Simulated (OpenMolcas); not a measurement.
# C6H10O4 (diethyl oxalate), step by step

We compute a series of 9 runs (HF/ANO-S-MB, CASSCF(4,4)/ANO-S-VDZ, DMRG(4,4)/ANO-S-VDZ) of C6H10O4 (diethyl oxalate). The setting varied is the bond dimension. 

Program for the calculation: OpenMolcas 26.06.

## (1) Starting point

C6H10O4 has 20 atoms, charge 0, and is taken as a singlet. SMILES: `CCOC(=O)C(=O)OCC`. The shape is that of a GFN2-xTB optimisation. This is one conformer, not always the lowest.

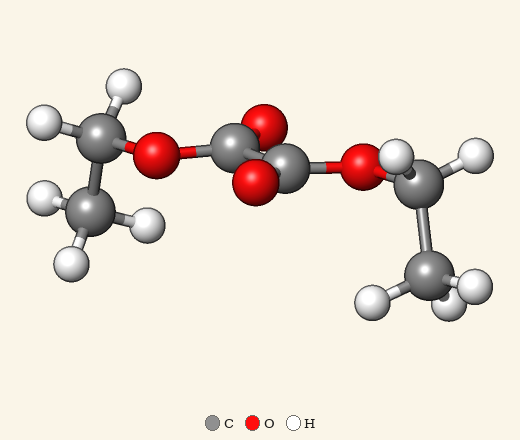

The structure, seen from a chosen angle (carbon grey, oxygen red, hydrogen white).

## (2) The energy at HF/ANO-S-MB (run 1)

mol.xyz reads:

```xyz
20

C     -1.896030    -1.000780     2.845520
C     -1.361840     0.416250     2.697700
O     -0.301480     0.474640     1.736980
C     -0.642400     0.565650     0.464480
O     -1.762850     0.616340     0.032640
C      0.621860     0.620550    -0.419730
O      1.740500     0.679210     0.015730
O      0.282230     0.610940    -1.695800
C      1.341720     0.662070    -2.657820
C      1.927330    -0.719620    -2.909330
H     -1.089100    -1.680570     3.107370
H     -2.649280    -1.024500     3.627690
H     -2.347460    -1.328420     1.912380
H     -2.162120     1.093510     2.382000
H     -0.915210     0.769390     3.628750
H      0.880130     1.065900    -3.560550
H      2.117420     1.343180    -2.292910
H      1.143580    -1.409370    -3.212420
H      2.672440    -0.659270    -3.697230
H      2.400570    -1.095100    -2.005450
```

step1.inp reads:

```
* C6H10O4 Hartree-Fock

&GATEWAY
  COORD=mol.xyz
  BASIS=ANO-S-MB
  GROUP=NoSym

&SEWARD

&SCF
  PRORBITALS=0
```

Run with:

```
$ export MOLCAS_MEM=1860
$ pymolcas step1.inp > step1.log
```

The program printed:

```text
--- Start Module: gateway ---
[...]
--- Stop Module: gateway /rc=_RC_ALL_IS_WELL_ ---
--- Start Module: seward ---
[...]
      Basis functions           60
--- Stop Module: seward /rc=_RC_ALL_IS_WELL_ ---
[...]
--- Start Module: scf ---
[...]
       Convergence after  12 Iterations
[...]
::    Total SCF energy                               -531.4740268519
[...]
      Total spin, S                                     0.0000000000
[...]
      Total electronic charge=   78.000000
      Total            charge=   -0.000000
[...]
      Dipole Moment (debye):
      Origin of the operator (angstrom)=   -0.0050    0.2853    0.0108
                   X=  6.0316E-03               Y= -4.3494E-01               Z= -1.7456E-02           Total=  4.3533E-01
      Quadrupole Moment (debye*angstrom):
[...]
--- Stop Module: scf /rc=_RC_ALL_IS_WELL_ ---
[...]
```

It took 15 s on 1 thread of Intel Xeon Platinum 8259CL at 2.50GHz (Skylake/Cascade Lake), shared host; peak memory 0.4 GiB.

## (3) The energy at CASSCF(4,4)/ANO-S-VDZ (RICD fitting) (run 2)

mol.xyz is that of step 2.

step2.inp reads:

```
&gateway
 coord
 mol.xyz
 basis
 ANO-S-MB
 group
 NoSym

&seward

&rasscf
 fileorb
 $CurrDir/step1.ScfOrb
 alter
 3
 1 11 38
 1 13 39
 1 41 60
 spin
 1
 nactel
 4 0 0
 inactive
 37
 ras2
 4
 orblisting
 Nothing
>>> COPY $Project.RunFile RUNFIL1
>>> COPY $Project.RasOrb INPORB

&gateway
 coord
 mol.xyz
 basis
 ANO-S-VDZ
 group
 NoSym
 ricd

&seward
>>> COPY $Project.RunFile RUNFIL2

&expbas

&rasscf
 fileorb
 $Project.ExpOrb
 spin
 1
 nactel
 4 0 0
 inactive
 37
 ras2
 4
 orblisting
 Nothing
 orbappear
 Compact
```

Run with:

```
$ export MOLCAS_MEM=1860
$ pymolcas step2.inp > step2.log
```

The program printed:

```text
--- Start Module: gateway ---
[...]
--- Stop Module: gateway /rc=_RC_ALL_IS_WELL_ ---
[...]
      Basis functions           60
[...]
      Number of active orbitals                  4
[...]
      Spin quantum number                      0.0
[...]
      Active orbitals                            4
[...]
      Number of CSFs                            20
[...]
      Number of root(s) required                 1
[...]
 ###    WARNING: Large orbital rotation.                                     ###
 ###############################################################################
      Molecular orbital  40 of symmetry 1 MO space 2  weight is    0.157533
[...]
      Convergence after 34 iterations
[...]
      printout of CI-coefficients larger than  0.05 for root  1
      energy=    -531.548003
      conf/sym  1111     Coeff  Weight
             1  2200  -0.95104 0.90448
             6  2020   0.11671 0.01362
             8  2002   0.07857 0.00617
            10  udud  -0.20838 0.04342
            12  0220   0.15095 0.02279
            14  0202   0.08485 0.00720
      Natural orbitals and occupation numbers for root  1
      sym 1:   1.892156   1.912562   0.120663   0.074619
      ************************************************************************************************************************
      *                                                    Final results                                                     *
[...]
::    RASSCF root number  1 Total energy:   -531.54800268
[...]
      Basis functions          110
[...]
--- Start Module: expbas ---
[...]
--- Stop Module: expbas /rc=_RC_ALL_IS_WELL_ ---
--- Start Module: rasscf ---
[...]
      Convergence after 18 iterations
[...]
      Natural orbitals and occupation numbers for root  1
      sym 1:   1.917330   1.928950   0.094107   0.059613
      ************************************************************************************************************************
      *                                                    Final results                                                     *
[...]
::    RASSCF root number  1 Total energy:   -532.34393684
[...]
      Total electronic charge=   78.000000
      Total            charge=   -0.000000
[...]
      Dipole Moment (debye):
      Origin of the operator (angstrom)=   -0.0050    0.2853    0.0108
                   X=  7.4911E-03               Y= -5.2699E-01               Z= -2.0704E-02           Total=  5.2745E-01
      Quadrupole Moment (debye*angstrom):
[...]
--- Stop Module: rasscf /rc=_RC_ALL_IS_WELL_ ---
[...]
```

It took 35 s on 1 thread of Intel Xeon Platinum 8259CL at 2.50GHz (Skylake/Cascade Lake), shared host; peak memory 0.4 GiB.

Runs 3 to 5 aren't shown in full; the table further down has their settings and results.

## (4) A single-point energy at DMRG(4,4)/ANO-S-VDZ (RICD fitting, bond dimension 16) (run 6)

mol.xyz is that of step 3.

step6.inp reads:

```
* C6H10O4 DMRG-SCF
>>> EXPORT MOLCAS_PRINT=2

&GATEWAY
 Coord=mol.xyz
 Basis=ANO-S-VDZ
 Group=NoSym
 RICD

&SEWARD

&RASSCF
 FileOrb=$CurrDir/step2.RasOrb
 Spin=1
 Nactel=4 0 0
 Inactive=37
 Ras2=4
 OrbListing=Nothing
 OrbAppear=Compact
 DMRG
 RGInput
 nsweeps = 6
 max_bond_dimension = 16
 EndRG
```

Run with:

```
$ export MOLCAS_MEM=1860
$ pymolcas step6.inp > step6.log
```

The program printed:

```text
--- Start Module: gateway ---
[...]
--- Stop Module: gateway /rc=_RC_ALL_IS_WELL_ ---
--- Start Module: seward ---
[...]
      Basis functions          110
--- Stop Module: seward /rc=_RC_ALL_IS_WELL_ ---
[...]
--- Start Module: rasscf ---
[...]
      Number of active orbitals                  4
[...]
      Spin quantum number                      0.0
[...]
      Active orbitals                            4
[...]
      Jacobi-Davidson threshold                   0.100E-10
[...]
      Number of root(s) required                 1
[...]
      Convergence after  4 iterations
[...]
      Natural orbitals and occupation numbers for root  1
      sym 1:   1.917335   1.928954   0.094101   0.059610
      ************************************************************************************************************************
      *                                                    Final results                                                     *
[...]
::    RASSCF root number  1 Total energy:   -532.34393684
[...]
      Total electronic charge=   78.000000
      Total            charge=   -0.000000
[...]
      Dipole Moment (debye):
      Origin of the operator (angstrom)=   -0.0050    0.2853    0.0108
                   X=  7.4907E-03               Y= -5.2705E-01               Z= -2.0707E-02           Total=  5.2751E-01
      Quadrupole Moment (debye*angstrom):
[...]
--- Stop Module: rasscf /rc=_RC_ALL_IS_WELL_ ---
[...]
```

It took 12 s on 1 thread of Intel Xeon Platinum 8259CL at 2.50GHz (Skylake/Cascade Lake), shared host; peak memory 0.082 GiB.

Runs 7 to 8 aren't shown in full; the table further down has their settings and results.

## (5) A single-point energy at DMRG(4,4)/ANO-S-VDZ (RICD fitting, bond dimension 128) (run 9)

mol.xyz is that of step 4.

step9.inp reads:

```
&GATEWAY
 Coord=mol.xyz
 Basis=ANO-S-VDZ
 Group=NoSym
 RICD

&SEWARD

&RASSCF
 FileOrb=$CurrDir/step2.RasOrb
 Spin=1
 Nactel=4 0 0
 Inactive=37
 Ras2=4
 OrbListing=Nothing
 OrbAppear=Compact
 DMRG
 RGInput
 nsweeps = 6
 max_bond_dimension = 128
 EndRG
```

Run with:

```
$ export MOLCAS_MEM=1860
$ pymolcas step9.inp > step9.log
```

The program printed:

```text
--- Start Module: gateway ---
[...]
--- Stop Module: gateway /rc=_RC_ALL_IS_WELL_ ---
--- Start Module: seward ---
[...]
      Basis functions          110
--- Stop Module: seward /rc=_RC_ALL_IS_WELL_ ---
[...]
--- Start Module: rasscf ---
[...]
      Number of active orbitals                  4
[...]
      Spin quantum number                      0.0
[...]
      Active orbitals                            4
[...]
      Jacobi-Davidson threshold                   0.100E-10
[...]
      Number of root(s) required                 1
[...]
      Convergence after  4 iterations
[...]
      Natural orbitals and occupation numbers for root  1
      sym 1:   1.917335   1.928954   0.094101   0.059610
      ************************************************************************************************************************
      *                                                    Final results                                                     *
[...]
::    RASSCF root number  1 Total energy:   -532.34393684
[...]
      Total electronic charge=   78.000000
      Total            charge=   -0.000000
[...]
      Dipole Moment (debye):
      Origin of the operator (angstrom)=   -0.0050    0.2853    0.0108
                   X=  7.4907E-03               Y= -5.2705E-01               Z= -2.0707E-02           Total=  5.2751E-01
      Quadrupole Moment (debye*angstrom):
[...]
--- Stop Module: rasscf /rc=_RC_ALL_IS_WELL_ ---
[...]
```

Wall time 12 s (1 thread of Intel Xeon Platinum 8259CL at 2.50GHz (Skylake/Cascade Lake), shared host); peak memory 0.082 GiB.

## (6) The series

```csv
run,level,bond dimension,integral approximation,energy (Eh),dipole moment (D) of the reference,wall time
1,HF/ANO-S-MB,–,none,-531.474027,0.44,15 s
2,"CASSCF(4,4)/ANO-S-VDZ (RICD fitting)",–,RICD,-532.343937,0.53,35 s
3,"DMRG(4,4)/ANO-S-VDZ (RICD fitting, bond dimension 2)",2,RICD,-532.341286,0.52,31 s
4,"DMRG(4,4)/ANO-S-VDZ (RICD fitting, bond dimension 4)",4,RICD,-532.343785,0.53,14 s
5,"DMRG(4,4)/ANO-S-VDZ (RICD fitting, bond dimension 8)",8,RICD,-532.343937,0.53,14 s
6,"DMRG(4,4)/ANO-S-VDZ (RICD fitting, bond dimension 16)",16,RICD,-532.343937,0.53,12 s
7,"DMRG(4,4)/ANO-S-VDZ (RICD fitting, bond dimension 32)",32,RICD,-532.343937,0.53,12 s
8,"DMRG(4,4)/ANO-S-VDZ (RICD fitting, bond dimension 64)",64,RICD,-532.343937,0.53,12 s
9,"DMRG(4,4)/ANO-S-VDZ (RICD fitting, bond dimension 128)",128,RICD,-532.343937,0.53,12 s
```

Convergence of the total energy of singlet C6H10O4 with the bond dimension, against the last point:

```csv
bond dimension,from the last (mEh),wall time
2,+2.651,31 s
4,+0.152,14 s
8,+0.000,14 s
16,+0.000,12 s
32,+0.000,12 s
64,+0.000,12 s
128,+0.000,12 s
```

Convergence of the dipole moment (CASSCF density) of singlet C6H10O4 with the bond dimension, against the last point:

```csv
bond dimension,from the last (D),wall time
2,-0.0037,31 s
4,-0.0004,14 s
8,+0.0001,14 s
16,+0.0000,12 s
32,+0.0000,12 s
64,+0.0000,12 s
128,+0.0000,12 s
```

## (7) Outcome

| quantity | value |
| --- | --- |
| run 9, DMRG(4,4)/ANO-S-VDZ: total energy | -532.34394 Eh |
| run 9, DMRG(4,4)/ANO-S-VDZ: dipole moment (CASSCF density) | 0.53 D |

In words: For the total energy of singlet C6H10O4 to stay within 2 mEh of the last point, 4 is the first point of the series from which all later ones do (14 s against 12 s). For the total energy of singlet C6H10O4 to stay within 0.5 mEh of the last point, 4 is the first point of the series from which all later ones do (14 s against 12 s). In run 1 the basis is minimal, so the values are rough. All runs together took 2.6 min, the longest 35 s.
